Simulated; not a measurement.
Run report: Ge2H5BrOF2, molecular dynamics (part 1 of 5)

The run: molecular dynamics of Ge2H5BrOF2. Method and program: RKS PBE/def2-SVP.

It belongs to a series of runs on one base structure; here: dynamics from the highest image of the converged band.

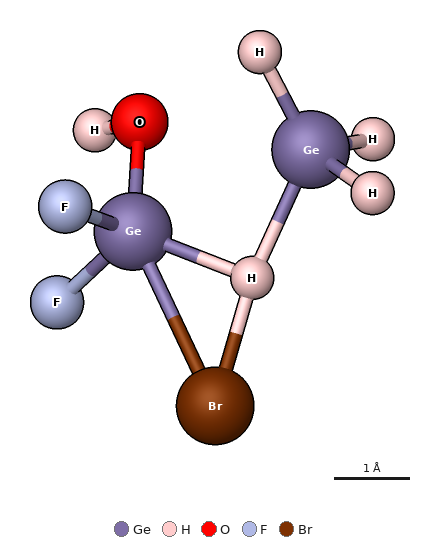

**Figure 1.** The input geometry (ball-and-stick view, seen at a tilt). Sticks mark near contacts. Bond lengths as drawn: Br–Ge 2.70 Å, Br–H 1.80 Å, F–Ge 1.74 to 1.76 Å, Ge–H 1.54 to 1.90 Å, Ge–O 1.80 Å and H–O 0.98 Å.

The input:
```yaml
crystal:
  periodic: [false, false, false]
  atoms:
    - { symbol: Ge, position_ang: [-0.311059, -0.153922, 0.110573] }
    - { symbol: Ge, position_ang: [-0.077265, 0.258292, 2.810503] }
    - { symbol: H, position_ang: [-1.321979, 0.502127, 3.704169] }
    - { symbol: H, position_ang: [0.800479, -0.887145, 3.356505] }
    - { symbol: H, position_ang: [0.699095, 1.573017, 2.590903] }
    - { symbol: O, position_ang: [1.469176, -0.072035, 0.345202] }
    - { symbol: H, position_ang: [1.905915, -0.505227, -0.418288] }
    - { symbol: F, position_ang: [-0.922371, 1.413635, -0.349963] }
    - { symbol: F, position_ang: [-0.312084, -1.162796, -1.326965] }
    - { symbol: Br, position_ang: [-2.655452, -1.354361, 0.722112] }
    - { symbol: H, position_ang: [-1.306658, -0.563686, 1.61195] }
basis:
  gaussian: { orbitals: def2-SVP }
hamiltonian:
  xc: pbe
md:
  timestep: 0.5
  n_steps: 200
  ensemble: nve
  temperature: 100.0
  initial_velocities: maxwell_boltzmann
  seed: 5485
```

Hardware: 4 threads of Arm Neoverse V2, 24 GiB of memory available, shared host.

Run as:
```bash
dft run input.yaml --threads 4 --pin off --max-ram 5120MiB --backend cpu --events-out ev --progress --plain --runs-dir out
```

What the program printed:
```
Engine: dft, aarch64-unknown-linux-gnu
Functional definition: PBE
  parameter kappa = 0.804
  parameter beta = 0.06672455060314922
  exchange = pbe_x(kappa = kappa, mu = beta*pi^2/3)
  correlation = pbe_c(beta = beta)
1776 factors; their error is unknown
mean field evaluation 1: about -190573.8818 eV, gradient 7.5e1 eV
mean field evaluation 2: about -190495.2914 eV, gradient 1.9e2 eV
mean field evaluation 4: about -190582.2066 eV, gradient 1.8e1 eV
mean field evaluation 8: about -190582.7754 eV, gradient 2.5e-1 eV
mean field evaluation 16: about -190582.6331 eV, gradient 4.0e-4 eV
mean field -190582.63309530 eV, -7003.7825847040 hartree, gradient 4.0e-5 eV, S^2 0.000000; 0 other end points of the search recorded, 0 dependent functions left out
the calculation of the forces begins
reference -190582.63313483 eV, -7003.7825861567 hartree; 65, 65 occupied and 98, 98 virtual orbitals, 1776 factors
md step     0: t =     0.00 fs  T =   100.0 K  F+E_penalty+E_count = -190582.63309530 eV  E_kin = 0.116334 eV  conserved = -190582.51676130 eV  (30 SCF iters)
these checks for a lower state are left out or cut short: starts, cluster_reference, orbital_swaps, neighbouring_geometries, increment
1776 factors; their error is unknown
mean field -190582.63101652 eV, -7003.7825083100 hartree, gradient 2.2e-5 eV, S^2 0.000000; 0 other end points of the search recorded, 0 dependent functions left out
the calculation of the forces begins
reference -190582.63105609 eV, -7003.7825097642 hartree; 65, 65 occupied and 98, 98 virtual orbitals, 1776 factors
md step     1: t =     0.50 fs  T =    98.3 K  F+E_penalty+E_count = -190582.63101652 eV  E_kin = 0.114313 eV  conserved = -190582.51670325 eV  (32 SCF iters)
[... from here on the SCF iterations and repeated set-up lines of each step are left out, up to the last step ...]
md step     2: t =     1.00 fs  T =    93.9 K  F+E_penalty+E_count = -190582.62582103 eV  E_kin = 0.109235 eV  conserved = -190582.51658589 eV  (32 SCF iters)
md step     3: t =     1.50 fs  T =    88.4 K  F+E_penalty+E_count = -190582.61931851 eV  E_kin = 0.102861 eV  conserved = -190582.51645788 eV  (32 SCF iters)
md step     4: t =     2.00 fs  T =    83.5 K  F+E_penalty+E_count = -190582.61350680 eV  E_kin = 0.097144 eV  conserved = -190582.51636298 eV  (32 SCF iters)
md step     5: t =     2.50 fs  T =    80.4 K  F+E_penalty+E_count = -190582.60987945 eV  E_kin = 0.093551 eV  conserved = -190582.51632873 eV  (32 SCF iters)
md step     6: t =     3.00 fs  T =    79.6 K  F+E_penalty+E_count = -190582.60897960 eV  E_kin = 0.092617 eV  conserved = -190582.51636265 eV  (31 SCF iters)
md step     7: t =     3.50 fs  T =    80.7 K  F+E_penalty+E_count = -190582.61027806 eV  E_kin = 0.093828 eV  conserved = -190582.51645039 eV  (31 SCF iters)
md step     8: t =     4.00 fs  T =    82.4 K  F+E_penalty+E_count = -190582.61240385 eV  E_kin = 0.095845 eV  conserved = -190582.51655933 eV  (31 SCF iters)
md step     9: t =     4.50 fs  T =    83.4 K  F+E_penalty+E_count = -190582.61368788 eV  E_kin = 0.097046 eV  conserved = -190582.51664161 eV  (31 SCF iters)
md step    10: t =     5.00 fs  T =    82.7 K  F+E_penalty+E_count = -190582.61290346 eV  E_kin = 0.096249 eV  conserved = -190582.51665441 eV  (31 SCF iters)
md step    11: t =     5.50 fs  T =    80.2 K  F+E_penalty+E_count = -190582.60991240 eV  E_kin = 0.093328 eV  conserved = -190582.51658401 eV  (31 SCF iters)
md step    12: t =     6.00 fs  T =    76.8 K  F+E_penalty+E_count = -190582.60584371 eV  E_kin = 0.089379 eV  conserved = -190582.51646468 eV  (31 SCF iters)
md step    13: t =     6.50 fs  T =    74.1 K  F+E_penalty+E_count = -190582.60254799 eV  E_kin = 0.086180 eV  conserved = -190582.51636755 eV  (31 SCF iters)
md step    14: t =     7.00 fs  T =    73.2 K  F+E_penalty+E_count = -190582.60150772 eV  E_kin = 0.085150 eV  conserved = -190582.51635788 eV  (30 SCF iters)
md step    15: t =     7.50 fs  T =    74.3 K  F+E_penalty+E_count = -190582.60285921 eV  E_kin = 0.086412 eV  conserved = -190582.51644726 eV  (30 SCF iters)
md step    16: t =     8.00 fs  T =    76.2 K  F+E_penalty+E_count = -190582.60522865 eV  E_kin = 0.088647 eV  conserved = -190582.51658172 eV  (28 SCF iters)
md step    17: t =     8.50 fs  T =    77.2 K  F+E_penalty+E_count = -190582.60652778 eV  E_kin = 0.089844 eV  conserved = -190582.51668355 eV  (28 SCF iters)
md step    18: t =     9.00 fs  T =    76.0 K  F+E_penalty+E_count = -190582.60513872 eV  E_kin = 0.088438 eV  conserved = -190582.51670046 eV  (28 SCF iters)
md step    19: t =     9.50 fs  T =    72.3 K  F+E_penalty+E_count = -190582.60073923 eV  E_kin = 0.084111 eV  conserved = -190582.51662836 eV  (31 SCF iters)
md step    20: t =    10.00 fs  T =    67.0 K  F+E_penalty+E_count = -190582.59439300 eV  E_kin = 0.077890 eV  conserved = -190582.51650303 eV  (28 SCF iters)
md step    21: t =    10.50 fs  T =    61.6 K  F+E_penalty+E_count = -190582.58802019 eV  E_kin = 0.071646 eV  conserved = -190582.51637452 eV  (28 SCF iters)
md step    22: t =    11.00 fs  T =    57.9 K  F+E_penalty+E_count = -190582.58361757 eV  E_kin = 0.067330 eV  conserved = -190582.51628742 eV  (28 SCF iters)
md step    23: t =    11.50 fs  T =    57.0 K  F+E_penalty+E_count = -190582.58255488 eV  E_kin = 0.066287 eV  conserved = -190582.51626759 eV  (28 SCF iters)
md step    24: t =    12.00 fs  T =    59.2 K  F+E_penalty+E_count = -190582.58514742 eV  E_kin = 0.068827 eV  conserved = -190582.51632023 eV  (28 SCF iters)
md step    25: t =    12.50 fs  T =    63.7 K  F+E_penalty+E_count = -190582.59057354 eV  E_kin = 0.074145 eV  conserved = -190582.51642859 eV  (28 SCF iters)
md step    26: t =    13.00 fs  T =    69.3 K  F+E_penalty+E_count = -190582.59715016 eV  E_kin = 0.080595 eV  conserved = -190582.51655539 eV  (28 SCF iters)
md step    27: t =    13.50 fs  T =    74.2 K  F+E_penalty+E_count = -190582.60292535 eV  E_kin = 0.086273 eV  conserved = -190582.51665256 eV  (28 SCF iters)
md step    28: t =    14.00 fs  T =    77.2 K  F+E_penalty+E_count = -190582.60644324 eV  E_kin = 0.089767 eV  conserved = -190582.51667576 eV  (28 SCF iters)
md step    29: t =    14.50 fs  T =    78.1 K  F+E_penalty+E_count = -190582.60741292 eV  E_kin = 0.090803 eV  conserved = -190582.51661020 eV  (28 SCF iters)
md step    30: t =    15.00 fs  T =    77.7 K  F+E_penalty+E_count = -190582.60690365 eV  E_kin = 0.090414 eV  conserved = -190582.51648923 eV  (30 SCF iters)
md step    31: t =    15.50 fs  T =    77.7 K  F+E_penalty+E_count = -190582.60681200 eV  E_kin = 0.090427 eV  conserved = -190582.51638548 eV  (31 SCF iters)
md step    32: t =    16.00 fs  T =    79.4 K  F+E_penalty+E_count = -190582.60875989 eV  E_kin = 0.092395 eV  conserved = -190582.51636517 eV  (30 SCF iters)
md step    33: t =    16.50 fs  T =    83.1 K  F+E_penalty+E_count = -190582.61308004 eV  E_kin = 0.096636 eV  conserved = -190582.51644416 eV  (30 SCF iters)
md step    34: t =    17.00 fs  T =    87.7 K  F+E_penalty+E_count = -190582.61858709 eV  E_kin = 0.102014 eV  conserved = -190582.51657321 eV  (30 SCF iters)
md step    35: t =    17.50 fs  T =    91.7 K  F+E_penalty+E_count = -190582.62331431 eV  E_kin = 0.106639 eV  conserved = -190582.51667534 eV  (30 SCF iters)
md step    36: t =    18.00 fs  T =    93.7 K  F+E_penalty+E_count = -190582.62567654 eV  E_kin = 0.108979 eV  conserved = -190582.51669739 eV  (31 SCF iters)
md step    37: t =    18.50 fs  T =    93.4 K  F+E_penalty+E_count = -190582.62530160 eV  E_kin = 0.108667 eV  conserved = -190582.51663423 eV  (31 SCF iters)
md step    38: t =    19.00 fs  T =    91.6 K  F+E_penalty+E_count = -190582.62313655 eV  E_kin = 0.106615 eV  conserved = -190582.51652132 eV  (31 SCF iters)
md step    39: t =    19.50 fs  T =    89.8 K  F+E_penalty+E_count = -190582.62093046 eV  E_kin = 0.104521 eV  conserved = -190582.51640937 eV  (31 SCF iters)
md step    40: t =    20.00 fs  T =    89.5 K  F+E_penalty+E_count = -190582.62045822 eV  E_kin = 0.104119 eV  conserved = -190582.51633913 eV  (30 SCF iters)
md step    41: t =    20.50 fs  T =    91.6 K  F+E_penalty+E_count = -190582.62284134 eV  E_kin = 0.106505 eV  conserved = -190582.51633649 eV  (31 SCF iters)
md step    42: t =    21.00 fs  T =    96.0 K  F+E_penalty+E_count = -190582.62814143 eV  E_kin = 0.111738 eV  conserved = -190582.51640306 eV  (31 SCF iters)
md step    43: t =    21.50 fs  T =   102.1 K  F+E_penalty+E_count = -190582.63532093 eV  E_kin = 0.118800 eV  conserved = -190582.51652110 eV  (31 SCF iters)
md step    44: t =    22.00 fs  T =   108.2 K  F+E_penalty+E_count = -190582.64254981 eV  E_kin = 0.125898 eV  conserved = -190582.51665162 eV  (31 SCF iters)
md step    45: t =    22.50 fs  T =   112.7 K  F+E_penalty+E_count = -190582.64782036 eV  E_kin = 0.131075 eV  conserved = -190582.51674519 eV  (31 SCF iters)
md step    46: t =    23.00 fs  T =   114.3 K  F+E_penalty+E_count = -190582.64972152 eV  E_kin = 0.132963 eV  conserved = -190582.51675828 eV  (29 SCF iters)
md step    47: t =    23.50 fs  T =   113.0 K  F+E_penalty+E_count = -190582.64810925 eV  E_kin = 0.131434 eV  conserved = -190582.51667545 eV  (29 SCF iters)
md step    48: t =    24.00 fs  T =   109.8 K  F+E_penalty+E_count = -190582.64431672 eV  E_kin = 0.127788 eV  conserved = -190582.51652855 eV  (29 SCF iters)
md step    49: t =    24.50 fs  T =   106.8 K  F+E_penalty+E_count = -190582.64063758 eV  E_kin = 0.124247 eV  conserved = -190582.51639032 eV  (29 SCF iters)
md step    50: t =    25.00 fs  T =   105.6 K  F+E_penalty+E_count = -190582.63920529 eV  E_kin = 0.122870 eV  conserved = -190582.51633559 eV  (29 SCF iters)
md step    51: t =    25.50 fs  T =   107.0 K  F+E_penalty+E_count = -190582.64087171 eV  E_kin = 0.124482 eV  conserved = -190582.51638921 eV  (31 SCF iters)
md step    52: t =    26.00 fs  T =   110.3 K  F+E_penalty+E_count = -190582.64482683 eV  E_kin = 0.128316 eV  conserved = -190582.51651043 eV  (31 SCF iters)
md step    53: t =    26.50 fs  T =   114.0 K  F+E_penalty+E_count = -190582.64920810 eV  E_kin = 0.132585 eV  conserved = -190582.51662351 eV  (29 SCF iters)
md step    54: t =    27.00 fs  T =   116.5 K  F+E_penalty+E_count = -190582.65224724 eV  E_kin = 0.135579 eV  conserved = -190582.51666805 eV  (29 SCF iters)
md step    55: t =    27.50 fs  T =   117.4 K  F+E_penalty+E_count = -190582.65320418 eV  E_kin = 0.136575 eV  conserved = -190582.51662931 eV  (29 SCF iters)
md step    56: t =    28.00 fs  T =   117.0 K  F+E_penalty+E_count = -190582.65262490 eV  E_kin = 0.136091 eV  conserved = -190582.51653379 eV  (29 SCF iters)
md step    57: t =    28.50 fs  T =   116.5 K  F+E_penalty+E_count = -190582.65195858 eV  E_kin = 0.135532 eV  conserved = -190582.51642660 eV  (29 SCF iters)
md step    58: t =    29.00 fs  T =   117.3 K  F+E_penalty+E_count = -190582.65286075 eV  E_kin = 0.136510 eV  conserved = -190582.51635079 eV  (29 SCF iters)
md step    59: t =    29.50 fs  T =   120.5 K  F+E_penalty+E_count = -190582.65651583 eV  E_kin = 0.140182 eV  conserved = -190582.51633356 eV  (29 SCF iters)
md step    60: t =    30.00 fs  T =   126.2 K  F+E_penalty+E_count = -190582.66319474 eV  E_kin = 0.146813 eV  conserved = -190582.51638189 eV  (29 SCF iters)
md step    61: t =    30.50 fs  T =   133.8 K  F+E_penalty+E_count = -190582.67213752 eV  E_kin = 0.155655 eV  conserved = -190582.51648248 eV  (30 SCF iters)
md step    62: t =    31.00 fs  T =   142.0 K  F+E_penalty+E_count = -190582.68177851 eV  E_kin = 0.165177 eV  conserved = -190582.51660182 eV  (31 SCF iters)
md step    63: t =    31.50 fs  T =   149.2 K  F+E_penalty+E_count = -190582.69028680 eV  E_kin = 0.173594 eV  conserved = -190582.51669323 eV  (29 SCF iters)
md step    64: t =    32.00 fs  T =   154.4 K  F+E_penalty+E_count = -190582.69630305 eV  E_kin = 0.179593 eV  conserved = -190582.51671020 eV  (29 SCF iters)
md step    65: t =    32.50 fs  T =   157.3 K  F+E_penalty+E_count = -190582.69963358 eV  E_kin = 0.183000 eV  conserved = -190582.51663318 eV  (29 SCF iters)
md step    66: t =    33.00 fs  T =   159.1 K  F+E_penalty+E_count = -190582.70152950 eV  E_kin = 0.185041 eV  conserved = -190582.51648836 eV  (29 SCF iters)
md step    67: t =    33.50 fs  T =   161.5 K  F+E_penalty+E_count = -190582.70425697 eV  E_kin = 0.187911 eV  conserved = -190582.51634601 eV  (29 SCF iters)
md step    68: t =    34.00 fs  T =   166.5 K  F+E_penalty+E_count = -190582.71001091 eV  E_kin = 0.193727 eV  conserved = -190582.51628408 eV  (28 SCF iters)
md step    69: t =    34.50 fs  T =   174.8 K  F+E_penalty+E_count = -190582.71973458 eV  E_kin = 0.203397 eV  conserved = -190582.51633726 eV  (31 SCF iters)
md step    70: t =    35.00 fs  T =   185.8 K  F+E_penalty+E_count = -190582.73260643 eV  E_kin = 0.216135 eV  conserved = -190582.51647142 eV  (30 SCF iters)
md step    71: t =    35.50 fs  T =   197.7 K  F+E_penalty+E_count = -190582.74654651 eV  E_kin = 0.229936 eV  conserved = -190582.51661021 eV  (30 SCF iters)
md step    72: t =    36.00 fs  T =   208.6 K  F+E_penalty+E_count = -190582.75936365 eV  E_kin = 0.242675 eV  conserved = -190582.51668843 eV  (29 SCF iters)
md step    73: t =    36.50 fs  T =   217.6 K  F+E_penalty+E_count = -190582.76978071 eV  E_kin = 0.253099 eV  conserved = -190582.51668218 eV  (29 SCF iters)
md step    74: t =    37.00 fs  T =   224.5 K  F+E_penalty+E_count = -190582.77782808 eV  E_kin = 0.261218 eV  conserved = -190582.51661037 eV  (29 SCF iters)
md step    75: t =    37.50 fs  T =   230.4 K  F+E_penalty+E_count = -190582.78457343 eV  E_kin = 0.268059 eV  conserved = -190582.51651401 eV  (29 SCF iters)
md step    76: t =    38.00 fs  T =   236.4 K  F+E_penalty+E_count = -190582.79148963 eV  E_kin = 0.275054 eV  conserved = -190582.51643519 eV  (29 SCF iters)
md step    77: t =    38.50 fs  T =   243.6 K  F+E_penalty+E_count = -190582.79979445 eV  E_kin = 0.283392 eV  conserved = -190582.51640251 eV  (29 SCF iters)
md step    78: t =    39.00 fs  T =   252.3 K  F+E_penalty+E_count = -190582.80998562 eV  E_kin = 0.293559 eV  conserved = -190582.51642688 eV  (29 SCF iters)
md step    79: t =    39.50 fs  T =   262.3 K  F+E_penalty+E_count = -190582.82166593 eV  E_kin = 0.305167 eV  conserved = -190582.51649930 eV  (30 SCF iters)
md step    80: t =    40.00 fs  T =   272.6 K  F+E_penalty+E_count = -190582.83369139 eV  E_kin = 0.317099 eV  conserved = -190582.51659217 eV  (29 SCF iters)
md step    81: t =    40.50 fs  T =   281.9 K  F+E_penalty+E_count = -190582.84462308 eV  E_kin = 0.327960 eV  conserved = -190582.51666319 eV  (31 SCF iters)
md step    82: t =    41.00 fs  T =   289.4 K  F+E_penalty+E_count = -190582.85339497 eV  E_kin = 0.336726 eV  conserved = -190582.51666933 eV  (31 SCF iters)
md step    83: t =    41.50 fs  T =   295.2 K  F+E_penalty+E_count = -190582.85997252 eV  E_kin = 0.343383 eV  conserved = -190582.51658916 eV  (31 SCF iters)
md step    84: t =    42.00 fs  T =   300.2 K  F+E_penalty+E_count = -190582.86565263 eV  E_kin = 0.349207 eV  conserved = -190582.51644544 eV  (31 SCF iters)
md step    85: t =    42.50 fs  T =   306.3 K  F+E_penalty+E_count = -190582.87268173 eV  E_kin = 0.356376 eV  conserved = -190582.51630551 eV  (29 SCF iters)
md step    86: t =    43.00 fs  T =   315.4 K  F+E_penalty+E_count = -190582.88320806 eV  E_kin = 0.366959 eV  conserved = -190582.51624925 eV  (29 SCF iters)
md step    87: t =    43.50 fs  T =   328.2 K  F+E_penalty+E_count = -190582.89809054 eV  E_kin = 0.381778 eV  conserved = -190582.51631243 eV  (29 SCF iters)
md step    88: t =    44.00 fs  T =   343.7 K  F+E_penalty+E_count = -190582.91635780 eV  E_kin = 0.399896 eV  conserved = -190582.51646168 eV  (30 SCF iters)
md step    89: t =    44.50 fs  T =   360.2 K  F+E_penalty+E_count = -190582.93570749 eV  E_kin = 0.419090 eV  conserved = -190582.51661798 eV  (30 SCF iters)
md step    90: t =    45.00 fs  T =   375.6 K  F+E_penalty+E_count = -190582.95369857 eV  E_kin = 0.436989 eV  conserved = -190582.51670975 eV  (30 SCF iters)
md step    91: t =    45.50 fs  T =   388.7 K  F+E_penalty+E_count = -190582.96885504 eV  E_kin = 0.452145 eV  conserved = -190582.51670971 eV  (30 SCF iters)
md step    92: t =    46.00 fs  T =   399.3 K  F+E_penalty+E_count = -190582.98111240 eV  E_kin = 0.464475 eV  conserved = -190582.51663774 eV  (31 SCF iters)
md step    93: t =    46.50 fs  T =   408.3 K  F+E_penalty+E_count = -190582.99155113 eV  E_kin = 0.475014 eV  conserved = -190582.51653686 eV  (29 SCF iters)
md step    94: t =    47.00 fs  T =   417.1 K  F+E_penalty+E_count = -190583.00173321 eV  E_kin = 0.485282 eV  conserved = -190582.51645154 eV  (29 SCF iters)
md step    95: t =    47.50 fs  T =   426.9 K  F+E_penalty+E_count = -190583.01299703 eV  E_kin = 0.496584 eV  conserved = -190582.51641332 eV  (28 SCF iters)
md step    96: t =    48.00 fs  T =   438.0 K  F+E_penalty+E_count = -190583.02595105 eV  E_kin = 0.509516 eV  conserved = -190582.51643487 eV  (28 SCF iters)
md step    97: t =    48.50 fs  T =   450.2 K  F+E_penalty+E_count = -190583.04027218 eV  E_kin = 0.523765 eV  conserved = -190582.51650735 eV  (28 SCF iters)
md step    98: t =    49.00 fs  T =   462.7 K  F+E_penalty+E_count = -190583.05484203 eV  E_kin = 0.538239 eV  conserved = -190582.51660305 eV  (28 SCF iters)
md step    99: t =    49.50 fs  T =   474.1 K  F+E_penalty+E_count = -190583.06819499 eV  E_kin = 0.551516 eV  conserved = -190582.51667891 eV  (28 SCF iters)
md step   100: t =    50.00 fs  T =   483.5 K  F+E_penalty+E_count = -190583.07919113 eV  E_kin = 0.562498 eV  conserved = -190582.51669321 eV  (28 SCF iters)
md step   101: t =    50.50 fs  T =   490.9 K  F+E_penalty+E_count = -190583.08767569 eV  E_kin = 0.571052 eV  conserved = -190582.51662355 eV  (28 SCF iters)
md step   102: t =    51.00 fs  T =   497.1 K  F+E_penalty+E_count = -190583.09478495 eV  E_kin = 0.578293 eV  conserved = -190582.51649226 eV  (28 SCF iters)
md step   103: t =    51.50 fs  T =   503.9 K  F+E_penalty+E_count = -190583.10256638 eV  E_kin = 0.586198 eV  conserved = -190582.51636823 eV  (28 SCF iters)
md step   104: t =    52.00 fs  T =   512.8 K  F+E_penalty+E_count = -190583.11293054 eV  E_kin = 0.596603 eV  conserved = -190582.51632742 eV  (28 SCF iters)
md step   105: t =    52.50 fs  T =   524.4 K  F+E_penalty+E_count = -190583.12649689 eV  E_kin = 0.610095 eV  conserved = -190582.51640231 eV  (28 SCF iters)
md step   106: t =    53.00 fs  T =   537.7 K  F+E_penalty+E_count = -190583.14211255 eV  E_kin = 0.625558 eV  conserved = -190582.51655417 eV  (31 SCF iters)
md step   107: t =    53.50 fs  T =   550.8 K  F+E_penalty+E_count = -190583.15743161 eV  E_kin = 0.640732 eV  conserved = -190582.51670007 eV  (28 SCF iters)
md step   108: t =    54.00 fs  T =   561.7 K  F+E_penalty+E_count = -190583.17016432 eV  E_kin = 0.653395 eV  conserved = -190582.51676919 eV  (28 SCF iters)
md step   109: t =    54.50 fs  T =   569.4 K  F+E_penalty+E_count = -190583.17918176 eV  E_kin = 0.662445 eV  conserved = -190582.51673711 eV  (28 SCF iters)
md step   110: t =    55.00 fs  T =   574.5 K  F+E_penalty+E_count = -190583.18491511 eV  E_kin = 0.668287 eV  conserved = -190582.51662840 eV  (28 SCF iters)
```

Timing: the PBE/def2-SVP dynamics run behind this (11 atoms in its input) took 7.4 min of wall time on 4 threads of Arm Neoverse V2. The machine was shared, so the time is rough. The program was a development build.
